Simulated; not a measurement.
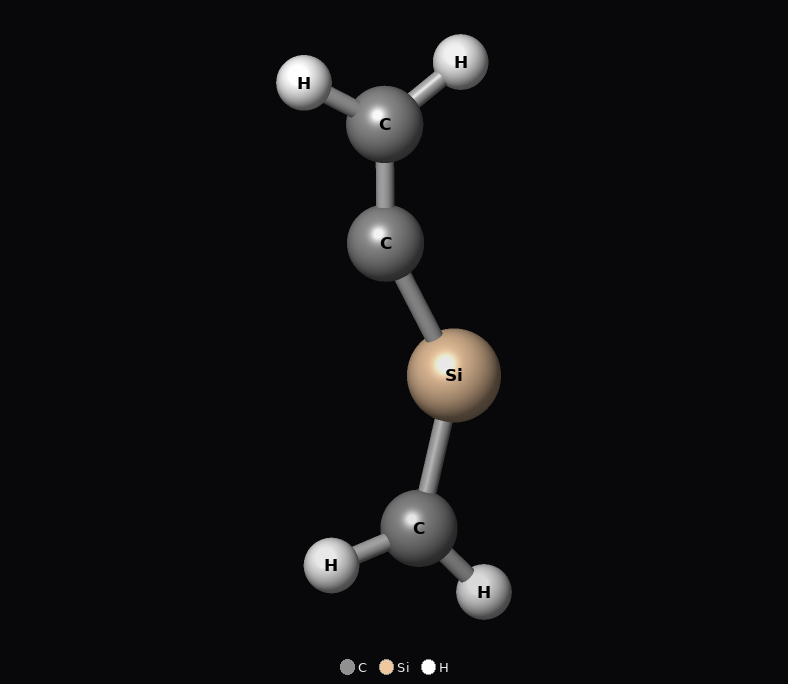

The geometry was computed by an optimisation with PBE0-D4/def2-TZVP. No frequency run is at hand to confirm it as a minimum. Method: RKS PBE0-D4/def2-TZVPP.

Computed properties:

The species is C₃H₄Si.
- HOMO energy (Kohn–Sham orbital): −6.49 eV
- LUMO energy (Kohn–Sham orbital): −2.47 eV
- HOMO–LUMO gap: 4.01 eV
- dispersion correction: −12.6 kJ/mol

The PBE0-D4/def2-TZVPP run behind this (8 atoms in its input) took 2.7 s on 2 threads of Arm Neoverse V1. The host was shared with other jobs. The program was a development build.
